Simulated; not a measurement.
## Run report: AlSiH$_{7}$O, nudged elastic band

System: AlSiH$_{7}$O.
Method: RKS PBE-D4/def2-SVP.

One setting was made poor on purpose. It belongs to a series of runs on one base structure; here: band between the two ends. Figures and captions count atoms from 1; the log counts them from 0 in places.

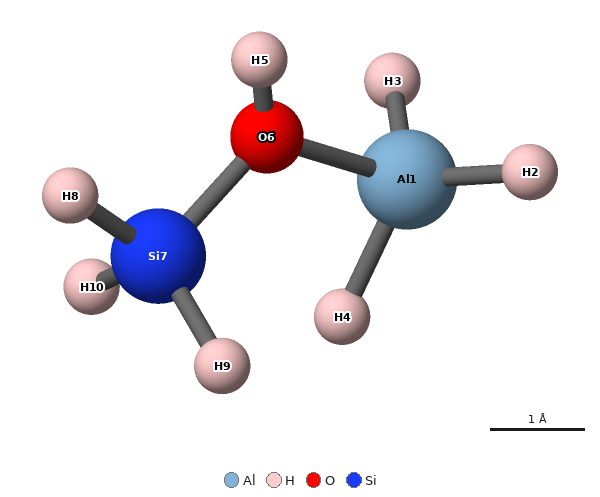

The input geometry (ball-and-stick view, seen at a tilt; atoms are numbered from 1 in the order of the input). Sticks mark near contacts. Bond lengths as drawn: Al–H 1.61 to 1.63 Å, Al–O 2.00 Å, H–O 0.98 Å, H–Si 1.49 to 1.51 Å and O–Si 1.75 Å.

### Input
```yaml
crystal:
  periodic: [false, false, false]
  atoms:
    - { symbol: Al, position_ang: [-1.694858, 0.20179, 0.000911] }
    - { symbol: H, position_ang: [-2.390447, -0.540054, 1.248428] }
    - { symbol: H, position_ang: [-2.391151, 0.108143, -1.446149] }
    - { symbol: H, position_ang: [-0.820229, 1.539586, 0.325033] }
    - { symbol: H, position_ang: [0.13601, -1.732539, -0.377623] }
    - { symbol: O, position_ang: [0.03527, -0.775657, -0.219325] }
    - { symbol: Si, position_ang: [1.482024, 0.159532, 0.071375] }
    - { symbol: H, position_ang: [2.569992, -0.859221, -0.137482] }
    - { symbol: H, position_ang: [1.494331, 0.651808, 1.480344] }
    - { symbol: H, position_ang: [1.579057, 1.246613, -0.945412] }
basis:
  gaussian: { orbitals: def2-SVP }
hamiltonian:
  xc: pbe
  dispersion: d4
neb:
  order_check: false
  images: 7
  f_tol: 0.05
  max_iterations: 60
  initial_path: linear
  final_atoms:
    - { symbol: Al, position_ang: [-1.51037844, 0.52521547, -0.20823704] }
    - { symbol: H, position_ang: [-1.98316607, -1.66570881, 0.57615783] }
    - { symbol: H, position_ang: [-2.22622242, 0.16387017, -1.58553327] }
    - { symbol: H, position_ang: [-2.27440112, 1.11186765, 1.06119114] }
    - { symbol: H, position_ang: [-1.21009496, -1.64746457, 0.57049418] }
    - { symbol: O, position_ang: [0.2069985, 0.44808335, -0.14863091] }
    - { symbol: Si, position_ang: [1.85753186, 0.3051277, -0.0827459] }
    - { symbol: H, position_ang: [2.24202785, -1.15183347, -0.01815878] }
    - { symbol: H, position_ang: [2.40534938, 0.99463869, 1.13966715] }
    - { symbol: H, position_ang: [2.4923544, 0.91620481, -1.30410442] }
```

Run as:
```bash
dft run input.yaml --threads 2 --pin off --max-ram 3072MiB --backend cpu --events-out ev --progress --plain --runs-dir out
```

### The program's output
```
Engine: dft, x86_64-unknown-linux-gnu
Functional definition: PBE
  parameter kappa = 0.804
  parameter beta = 0.06672455060314922
  exchange = pbe_x(kappa = kappa, mu = beta*pi^2/3)
  correlation = pbe_c(beta = beta)
938 factors; their error is unknown
mean field evaluation 1: about -16614.8890 eV, gradient 4.7e1 eV
mean field evaluation 2: about -16603.3606 eV, gradient 9.3e1 eV
mean field evaluation 4: about -16619.3659 eV, gradient 1.4e0 eV
mean field evaluation 8: about -16619.3195 eV, gradient 1.9e-2 eV
mean field -16619.31954105 eV, -610.7487281541 hartree, gradient 4.2e-5 eV, S^2 0.000000; 0 other end points of the search recorded, 0 dependent functions left out
the calculation of the forces begins
reference -16619.31958353 eV, -610.7487297151 hartree; 21, 21 occupied and 64, 64 virtual orbitals, 938 factors
938 factors; their error is unknown
mean field evaluation 16: about -16562.2202 eV, gradient 1.6e2 eV
mean field -16619.82755116 eV, -610.7673971813 hartree, gradient 2.4e-5 eV, S^2 0.000000; 0 other end points of the search recorded, 0 dependent functions left out
[... from here on the field's lines of each further geometry are left out, up to the last ...]
NEB iter   1: max|band force component| = 7.333e0 eV/Å  barrier→ = 4.3091 eV  barrier← = 4.8048 eV  Δτ_max = 0.2000 Å  (221 SCF iters)
NEB iter   2: max|band force component| = 4.758e0 eV/Å  barrier→ = 2.0220 eV  barrier← = 2.5177 eV  Δτ_max = 0.2000 Å  (193 SCF iters)
NEB iter   3: max|band force component| = 1.361e1 eV/Å  barrier→ = 1.0161 eV  barrier← = 1.5118 eV  Δτ_max = 0.1032 Å  (200 SCF iters)
NEB iter   4: max|band force component| = 7.332e-1 eV/Å  barrier→ = 0.4667 eV  barrier← = 0.9624 eV  Δτ_max = 0.2000 Å  (180 SCF iters)
NEB iter   5: max|band force component| = 1.275e0 eV/Å  barrier→ = 0.3674 eV  barrier← = 0.8631 eV  Δτ_max = 0.1000 Å  (181 SCF iters)
NEB iter   6: max|band force component| = 5.119e-1 eV/Å  barrier→ = 0.3164 eV  barrier← = 0.8121 eV  CI = image 4  Δτ_max = 0.2000 Å  (179 SCF iters)
NEB iter   7: max|band force component| = 5.936e-1 eV/Å  barrier→ = 0.4559 eV  barrier← = 0.9516 eV  CI = image 4  Δτ_max = 0.0959 Å  (181 SCF iters)
NEB iter   8: max|band force component| = 2.309e-1 eV/Å  barrier→ = 0.3817 eV  barrier← = 0.8774 eV  CI = image 4  Δτ_max = 0.1343 Å  (181 SCF iters)
NEB iter   9: max|band force component| = 1.082e-1 eV/Å  barrier→ = 0.3797 eV  barrier← = 0.8754 eV  CI = image 4  Δτ_max = 0.0629 Å  (181 SCF iters)
NEB iter  10: max|band force component| = 6.762e-2 eV/Å  barrier→ = 0.3786 eV  barrier← = 0.8743 eV  CI = image 4  Δτ_max = 0.0849 Å  (176 SCF iters)
NEB iter  11: max|band force component| = 5.789e-2 eV/Å  barrier→ = 0.3782 eV  barrier← = 0.8739 eV  CI = image 4  Δτ_max = 0.0810 Å  (171 SCF iters)
NEB iter  12: max|band force component| = 1.027e-1 eV/Å  barrier→ = 0.3781 eV  barrier← = 0.8738 eV  CI = image 4  Δτ_max = 0.0406 Å  (164 SCF iters)
NEB iter  13: max|band force component| = 5.061e-2 eV/Å  barrier→ = 0.3780 eV  barrier← = 0.8737 eV  CI = image 4  Δτ_max = 0.0183 Å  (172 SCF iters)
the calculation of the forces begins
reference -16619.82699310 eV, -610.7673766731 hartree; 21, 21 occupied and 64, 64 virtual orbitals, 938 factors
938 factors; their error is unknown
mean field evaluation 896: about -16618.9510 eV, gradient 4.2e-3 eV
mean field -16618.95098303 eV, -610.7351838969 hartree, gradient 1.4e-5 eV, S^2 0.000000; 1 other end points of the search recorded, 0 dependent functions left out
the calculation of the forces begins
reference -16618.95102734 eV, -610.7351855250 hartree; 21, 21 occupied and 64, 64 virtual orbitals, 938 factors
NEB iter  14: max|band force component| = 3.573e-2 eV/Å  barrier→ = 0.3779 eV  barrier← = 0.8736 eV  CI = image 4  Δτ_max = 0.0000 Å  (338 SCF iters)
```

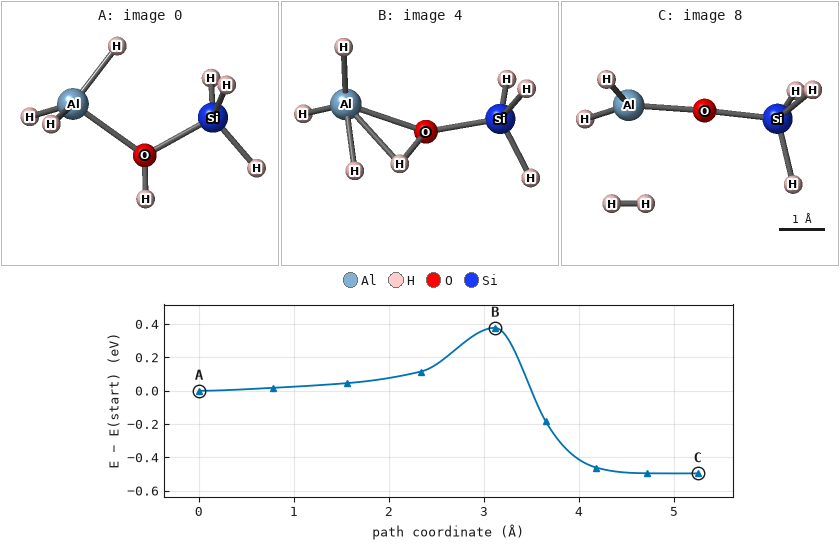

Images of the last band (counted from 0; ball-and-stick, seen at a tilt) above the energy along the path; the line is a cubic interpolation that uses the forces. The highest image is number 4, 0.378 eV above the start and 0.874 eV above the end (the climbing image); the end lies 0.496 eV below the start. The path is 5.25 Å long. The band converged in 14 iterations.

```
Total energy: -16619.11927461 eV, -610.7413684984 hartree
Atom 0 at    -1.765912     0.196667    -0.120397 Å, force    -0.005894     0.002925     0.005408 eV/Å
Atom 1 at    -1.594978    -1.327789     0.741227 Å, force     0.001215     0.002400    -0.001600 eV/Å
Atom 2 at    -2.467797    -0.000054    -1.539063 Å, force     0.000494    -0.001218    -0.000782 eV/Å
Atom 3 at    -2.084650     1.398608     0.882947 Å, force     0.001172    -0.004514    -0.005235 eV/Å
Atom 4 at    -0.541055    -1.063053     0.444732 Å, force    -0.002343     0.007160    -0.002191 eV/Å
Atom 5 at     0.095586    -0.253277    -0.151337 Å, force     0.017474    -0.003520     0.008006 eV/Å
Atom 6 at     1.738206     0.172280    -0.073679 Å, force    -0.013791    -0.005173    -0.003569 eV/Å
Atom 7 at     2.556789    -1.072819    -0.251258 Å, force     0.000884     0.000158    -0.001745 eV/Å
Atom 8 at     2.056311     0.805058     1.251655 Å, force     0.001069    -0.001075     0.002166 eV/Å
Atom 9 at     2.007499     1.144381    -1.184726 Å, force    -0.000280     0.002856    -0.000459 eV/Å
Dipole moment:     0.422929    -0.041636     0.046022 e Å
this run last wrote the band of iteration 14 to [file]
```

### The last band as extended XYZ (Å, eV, eV/Å)
```
10
Properties=species:S:1:pos:R:3:forces:R:3 image=0 energy=-16619.49713
Al   -1.6949    0.2018    0.0009    0.0167  -0.0034  -0.0003
H    -2.3904   -0.5401    1.2484   -0.0026  -0.0012   0.0004
H    -2.3912    0.1081   -1.4461    0.0004  -0.0020  -0.0005
H    -0.8202    1.5396    0.3250   -0.0010  -0.0042  -0.0007
H     0.1360   -1.7325   -0.3776   -0.0011   0.0037  -0.0023
O     0.0353   -0.7757   -0.2193    0.0004   0.0133   0.0064
Si    1.4820    0.1595    0.0714   -0.0222  -0.0055  -0.0023
H     2.5700   -0.8592   -0.1375    0.0013  -0.0006   0.0001
H     1.4943    0.6518    1.4803    0.0041   0.0000   0.0005
H     1.5791    1.2466   -0.9454    0.0041  -0.0002  -0.0013
10
Properties=species:S:1:pos:R:3:forces:R:3 image=1 energy=-16619.47942
Al   -1.7191    0.2189   -0.0263    0.0015   0.0024   0.0032
H    -2.4518   -0.7679    1.0191   -0.0025   0.0081   0.0082
H    -2.2452    0.2480   -1.5465   -0.0025  -0.0043   0.0026
H    -1.0403    1.5786    0.5438    0.0148  -0.0009  -0.0112
H     0.0595   -1.6865    0.1074    0.0049  -0.0058  -0.0114
O     0.0516   -0.7444   -0.1450    0.0073  -0.0030  -0.0044
Si    1.5442    0.1401   -0.0009   -0.0090  -0.0082   0.0023
H     2.6137   -0.8794   -0.2708   -0.0010   0.0069   0.0013
H     1.6885    0.7015    1.3771   -0.0093   0.0004   0.0040
H     1.4989    1.1910   -1.0579   -0.0044   0.0044   0.0054
10
Properties=species:S:1:pos:R:3:forces:R:3 image=2 energy=-16619.45136
Al   -1.7889    0.2023   -0.0417    0.0051  -0.0065  -0.0021
H    -2.4045   -1.0267    0.8145   -0.0182   0.0120   0.0041
H    -2.1627    0.2958   -1.6036    0.0133   0.0013  -0.0034
H    -1.4626    1.5800    0.7349    0.0277   0.0045  -0.0034
H    -0.0011   -1.4800    0.4168    0.0081  -0.0240  -0.0007
O     0.0741   -0.6242   -0.0479   -0.0077  -0.0102   0.0073
Si    1.6365    0.1286   -0.0556    0.0014   0.0026  -0.0006
H     2.6260   -0.9711   -0.3027    0.0052   0.0102  -0.0053
H     1.8976    0.7857    1.2643   -0.0119   0.0035  -0.0008
H     1.5855    1.1096   -1.1788   -0.0228   0.0066   0.0048
10
Properties=species:S:1:pos:R:3:forces:R:3 image=3 energy=-16619.38165
Al   -1.8690    0.1661   -0.0566   -0.0317  -0.0068   0.0123
H    -2.0883   -1.2255    0.7711   -0.0883   0.0120   0.0072
H    -2.3327    0.1770   -1.5943    0.0281   0.0248  -0.0060
H    -1.8902    1.5328    0.7927    0.0326   0.0056  -0.0179
H    -0.1223   -1.2172    0.4279    0.0883  -0.0346  -0.0004
O     0.0908   -0.3988   -0.0760    0.0150  -0.0263   0.0121
Si    1.7324    0.1434   -0.0615   -0.0098  -0.0068   0.0050
H     2.5832   -1.0764   -0.2520    0.0110   0.0168  -0.0080
H     2.0415    0.7985    1.2502   -0.0050   0.0104   0.0000
H     1.8546    1.1001   -1.2014   -0.0401   0.0049  -0.0043
10
Properties=species:S:1:pos:R:3:forces:R:3 image=4 energy=-16619.11923
Al   -1.7659    0.1967   -0.1204   -0.0059   0.0029   0.0054
H    -1.5950   -1.3278    0.7412    0.0012   0.0024  -0.0016
H    -2.4678   -0.0001   -1.5391    0.0005  -0.0012  -0.0008
H    -2.0846    1.3986    0.8829    0.0012  -0.0045  -0.0052
H    -0.5411   -1.0631    0.4447   -0.0023   0.0072  -0.0022
O     0.0956   -0.2533   -0.1513    0.0175  -0.0035   0.0080
Si    1.7382    0.1723   -0.0737   -0.0138  -0.0052  -0.0036
H     2.5568   -1.0728   -0.2513    0.0009   0.0002  -0.0017
H     2.0563    0.8051    1.2517    0.0011  -0.0011   0.0022
H     2.0075    1.1444   -1.1847   -0.0003   0.0029  -0.0005
10
Properties=species:S:1:pos:R:3:forces:R:3 image=5 energy=-16619.68034
Al   -1.6102    0.2901   -0.1905    0.3207   0.2559  -0.1841
H    -1.5626   -1.4870    0.7995    0.0046  -0.2262   0.1220
H    -2.4796   -0.0680   -1.4785    0.0071  -0.0880   0.0654
H    -2.1064    1.2965    0.9463   -0.0086  -0.0951   0.0340
H    -0.8084   -1.2822    0.5794   -0.5740  -0.4013   0.2901
O     0.1195   -0.0730   -0.2622    0.0327   0.3377  -0.1948
Si    1.7418    0.2546   -0.1246    0.0151   0.0978  -0.0669
H     2.5498   -1.0063   -0.3006   -0.0456   0.0281  -0.0184
H     2.0666    0.8331    1.2305    0.0228   0.0166  -0.0248
H     2.0893    1.2421   -1.1992    0.2252   0.0745  -0.0226
10
Properties=species:S:1:pos:R:3:forces:R:3 image=6 energy=-16619.95801
Al   -1.5551    0.3536   -0.2173    0.0196   0.0309  -0.0345
H    -1.6957   -1.6467    0.9001   -0.0732  -0.0539   0.0408
H    -2.4984   -0.1218   -1.4087    0.0033  -0.0226   0.0118
H    -2.0713    1.2090    1.0276    0.0110  -0.0226   0.0067
H    -0.9603   -1.5204    0.6881   -0.0548  -0.0780   0.0439
O     0.1465    0.1089   -0.4134    0.0174   0.0920  -0.0196
Si    1.7745    0.3506   -0.1923    0.0210   0.0135  -0.0306
H     2.5159   -0.9504   -0.3610   -0.0184   0.0089  -0.0110
H     2.0711    0.8798    1.1893   -0.0023   0.0147  -0.0103
H     2.2728    1.3373   -1.2124    0.0763   0.0171   0.0028
10
Properties=species:S:1:pos:R:3:forces:R:3 image=7 energy=-16619.99218
Al   -1.5491    0.3781   -0.1479   -0.0005  -0.0023   0.0021
H    -1.8127   -1.7681    0.8688    0.0019   0.0017  -0.0021
H    -2.4310   -0.1017   -1.3846    0.0001   0.0006  -0.0001
H    -2.1540    1.0477    1.1670   -0.0005  -0.0014   0.0004
H    -1.0561   -1.7110    0.7197   -0.0089  -0.0055   0.0018
O     0.1624    0.3289   -0.3271    0.0182  -0.0006   0.0026
Si    1.8165    0.4344   -0.2422   -0.0109   0.0129  -0.0062
H     2.4252   -0.9384   -0.3697   -0.0025   0.0009   0.0041
H     2.2561    1.0293    1.0716    0.0013  -0.0035   0.0029
H     2.3426    1.3008   -1.3556    0.0019  -0.0028  -0.0054
10
Properties=species:S:1:pos:R:3:forces:R:3 image=8 energy=-16619.99284
Al   -1.5598    0.4057   -0.0541    0.0012   0.0047  -0.0011
H    -1.7818   -1.8207    0.7415    0.0102  -0.0091   0.0015
H    -2.3759   -0.0023   -1.3608   -0.0041   0.0040  -0.0013
H    -2.2400    0.9221    1.2912   -0.0038   0.0034   0.0016
H    -1.0167   -1.7414    0.6615   -0.0135   0.0042  -0.0017
O     0.1560    0.4640   -0.1616    0.0050  -0.0137   0.0012
Si    1.8112    0.4513   -0.2574   -0.0064  -0.0005   0.0023
H     2.3125   -0.9711   -0.2506    0.0063   0.0022   0.0004
H     2.4200    1.1741    0.9160    0.0031   0.0040  -0.0032
H     2.2746    1.1184   -1.5256    0.0019   0.0008   0.0003
```

### Summary

| quantity | value |
| --- | --- |
| outcome | converged |
| highest image above the start | 0.378 eV |
| highest image above the end | 0.874 eV |
| hardware | 2 threads of Intel Xeon (Sapphire Rapids), 16 GiB of memory available, shared host |
| wall time | 84 s (CPU time 2.6 min) |
| peak memory | 0.14 GiB |

### Notes

A deliberately poor setting: straight start. Whether the highest image is a saddle point, and of what order, was not checked.
